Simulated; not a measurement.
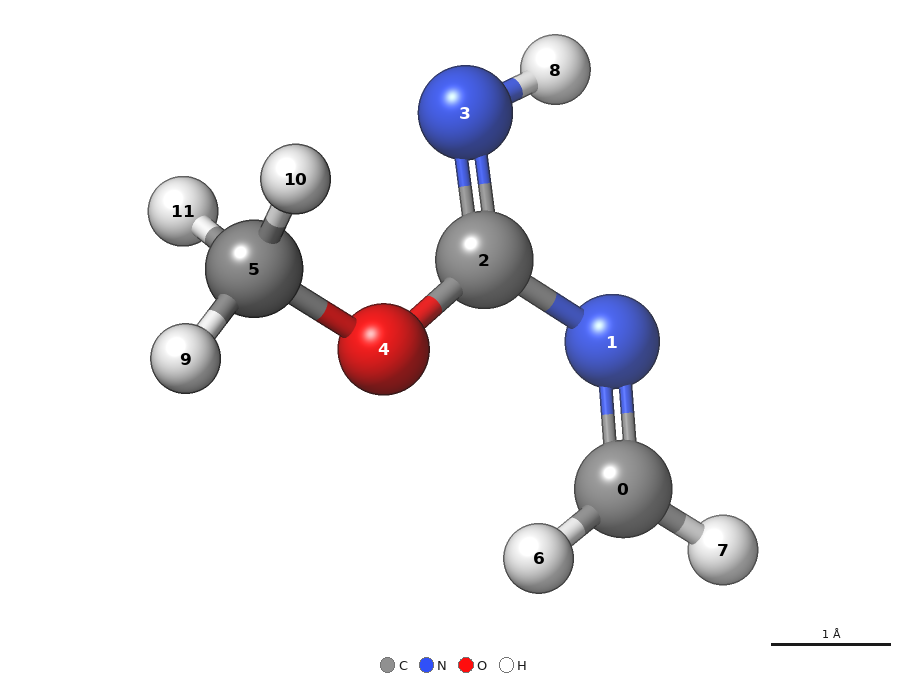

The structure as it stands in the input. Atoms are numbered from 0, in the order of the input.

The calculation was set up as follows.

```yaml
crystal:
  periodic: [false, false, false]
  atoms:
    - {symbol: C, position_ang: [-0.011116, -2.033065, -0.997967]}
    - {symbol: N, position_ang: [-0.805351, -1.503859, -0.168153]}
    - {symbol: C, position_ang: [-0.543149, -0.200212, 0.296195]}
    - {symbol: N, position_ang: [-1.289778, 0.393298, 1.125303]}
    - {symbol: O, position_ang: [0.558218, 0.369787, -0.203500]}
    - {symbol: C, position_ang: [0.836456, 1.684299, 0.254913]}
    - {symbol: H, position_ang: [0.881173, -1.536801, -1.384830]}
    - {symbol: H, position_ang: [-0.230894, -3.041466, -1.344978]}
    - {symbol: H, position_ang: [-2.059184, -0.224883, 1.364871]}
    - {symbol: H, position_ang: [1.753677, 1.986175, -0.247478]}
    - {symbol: H, position_ang: [0.017623, 2.359608, 0.001541]}
    - {symbol: H, position_ang: [0.969323, 1.692116, 1.337984]}
basis:
  gaussian: {orbitals: "6-31G*"}
hamiltonian: {xc: {name: PBE}, dispersion: d3bjatm}
md: {timestep: 0.5 fs, n_steps: 20, ensemble: nvt_nose_hoover, temperature: 1000, initial_velocities: maxwell_boltzmann, seed: 476}
```

Command:

```sh
dft run in.yaml --threads 4 --pin off --events-out ev --progress --plain --max-ram 10444MiB
```

Output (its end):

```
mean field -8224.28937243 eV, -302.2370598132 hartree, gradient 2.6e-5 eV, S^2 0.000000; 1 other end points of the search recorded, 0 dependent functions left out
the calculation of the forces begins
reference -8224.28939624 eV, -302.2370606883 hartree; 23, 23 occupied and 79, 79 virtual orbitals, 1252 factors
md step    20: t =    10.00 fs  T =   668.9 K  F+E_penalty+E_count = -8224.52019011 eV  E_kin = 0.864665 eV  conserved = -8223.65765448 eV  (55 SCF iters)
Total energy: -8224.52021392 eV, -302.2455430815 hartree
Atom 0 at    -0.003052    -2.049657    -1.005987 Å, force    -0.183966    -0.437854     0.257549 eV/Å
Atom 1 at    -0.817633    -1.532901    -0.134015 Å, force     0.688253    -1.305483    -0.565710 eV/Å
Atom 2 at    -0.589396    -0.225590     0.272658 Å, force     0.505283     2.072254     0.518663 eV/Å
Atom 3 at    -1.330699     0.392491     1.154206 Å, force     1.552087    -0.033307    -0.919235 eV/Å
Atom 4 at     0.556967     0.399486    -0.296464 Å, force    -0.697614    -0.096841     1.705039 eV/Å
Atom 5 at     0.904178     1.714277     0.309983 Å, force     1.432763    -1.059665     0.002648 eV/Å
Atom 6 at     0.768713    -1.428871    -1.496945 Å, force     0.035195    -0.297249    -0.008826 eV/Å
Atom 7 at    -0.027157    -3.165786    -1.235545 Å, force    -0.313767     1.236486     0.162956 eV/Å
Atom 8 at    -1.996077    -0.270513     1.542387 Å, force    -0.527119    -0.409020    -0.112454 eV/Å
Atom 9 at     1.959322     2.026063    -0.009372 Å, force    -1.057180    -0.894562     0.246900 eV/Å
Atom 10 at     0.233128     2.347324    -0.179317 Å, force    -1.332076     1.823887    -0.530911 eV/Å
Atom 11 at     0.800968     1.812824     1.425234 Å, force    -0.101858    -0.598647    -0.756619 eV/Å
Dipole moment:     0.309887    -0.091295    -0.195861 e Å
```

Self-consistency was reached.

Cost: the calculation behind this (12 atoms in its input) took 20 s (wall time) on 4 threads of Arm Neoverse V2. The host was shared with other jobs. The program was a development build.
